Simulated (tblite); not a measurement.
```xyz
19
charge 0, multiplicity 1
C     3.1608   -1.2593    0.2024
C     2.1141   -0.8885    0.9138
C     1.7909    0.5364    1.2606
C     0.4624    0.8798    0.7848
C    -0.6359    1.1256    0.3726
C    -1.9745    1.4183   -0.0985
C    -2.6920    0.1747   -0.6100
C    -1.8820   -0.6776   -1.5483
O    -3.8249   -0.0776   -0.2940
H     3.8728   -0.5441   -0.1778
H     3.3576   -2.2934   -0.0248
H     1.4088   -1.6214    1.2846
H     1.8132    0.6617    2.3491
H     2.5253    1.2136    0.8160
H    -2.5670    1.8667    0.7037
H    -1.9190    2.1319   -0.9278
H    -0.9855   -1.0250   -1.0384
H    -1.5667   -0.0846   -2.4044
H    -2.4681   -1.5281   -1.8861
```

Work out the structure from the coordinates.

The molecule is C₈H₁₀O. Its SMILES string is `C=CCC#CCC(C)=O`. It has no ring. Among its groups: ketone, alkene, alkyne. The point group is C1. Coordination: 3 C trigonal planar; 3 C tetrahedral; 2 C linear.

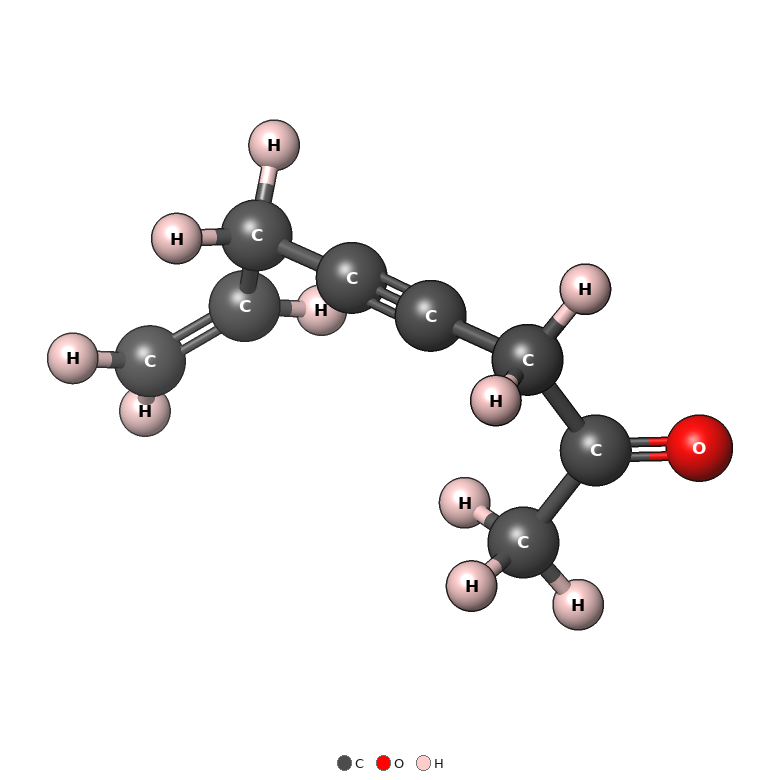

The picture comes from a calculation with tblite.

Run time: the GFN2-xTB harmonic vibrations run behind this (19 atoms in its input) took 0.75 s on one thread of AMD EPYC 7R13, with a peak memory of 0.18 GiB. The host was shared, so the time is rough.
